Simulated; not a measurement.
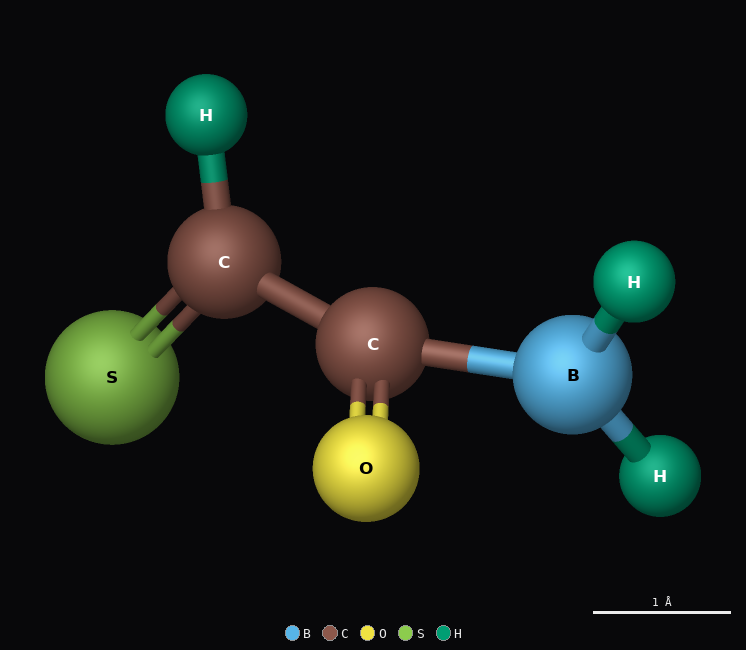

Starting geometry of the run.

Input file:

```yaml
crystal:
  periodic: [false, false, false]
  atoms:
    - {symbol: B, position_ang: [0.577566, 1.137071, 0.650393]}
    - {symbol: C, position_ang: [-0.099633, -0.128193, 0.107508]}
    - {symbol: O, position_ang: [0.021939, -0.342011, 1.322542]}
    - {symbol: C, position_ang: [-0.645365, -0.996541, -0.915927]}
    - {symbol: S, position_ang: [0.093053, -2.366097, -1.317234]}
    - {symbol: H, position_ang: [1.767363, 1.180402, 0.603454]}
    - {symbol: H, position_ang: [-0.117613, 2.057414, 0.953663]}
    - {symbol: H, position_ang: [-1.505208, -0.598944, -1.460199]}
basis:
  gaussian: {orbitals: def2-SVP}
hamiltonian: {xc: {name: r2SCAN}}
md: {timestep: 2 fs, n_steps: 50, ensemble: nvt_langevin, temperature: 300, initial_velocities: maxwell_boltzmann, friction: 0.01, seed: 643}
```

It was started with:

```sh
dft run in.yaml --threads 2 --pin off --events-out ev --progress --plain --max-ram 4352MiB
```

Result (its end):

```
mean field -15668.43684995 eV, -575.8044337877 hartree, gradient 2.5e-5 eV, S^2 0.000000; 1 other end points of the search recorded, 0 dependent functions left out
the calculation of the forces begins
reference -15668.43685847 eV, -575.8044341006 hartree; 22, 22 occupied and 67, 67 virtual orbitals, 992 factors
md step    50: t =   100.00 fs  T =   209.4 K  F+E_penalty+E_count = -15668.43684995 eV  E_kin = 0.216546 eV  (31 SCF iters)
Total energy: -15668.43685847 eV, -575.8044341006 hartree
Atom 0 at     0.634036     1.060284     0.859764 Å, force    -1.755678     0.128024     0.443769 eV/Å
Atom 1 at    -0.011847    -0.220463     0.302988 Å, force    -1.273892    -0.007964    -0.582275 eV/Å
Atom 2 at     0.375231    -0.750492     1.350915 Å, force     0.116890     0.053092     0.313053 eV/Å
Atom 3 at    -0.787183    -0.896894    -0.794643 Å, force     2.279472     0.495276     1.531881 eV/Å
Atom 4 at     0.136823    -1.967375    -1.539948 Å, force     0.446342    -1.125307    -0.926704 eV/Å
Atom 5 at     1.750453     1.271792     0.695800 Å, force     1.439014     0.194578    -0.277517 eV/Å
Atom 6 at    -0.110908     1.823401     1.477525 Å, force     0.344248    -0.414354    -0.204245 eV/Å
Atom 7 at    -1.723741    -0.570446    -1.158793 Å, force    -1.596396     0.676656    -0.297962 eV/Å
Dipole moment:    -0.351943     0.094615    -0.305323 e Å
```

The calculation finished and met its thresholds.

Run time: the run behind this (8 atoms in its input) needed 91 s of wall time on 2 threads of AMD EPYC 7B13. The host was shared with other jobs. The program was a development build.
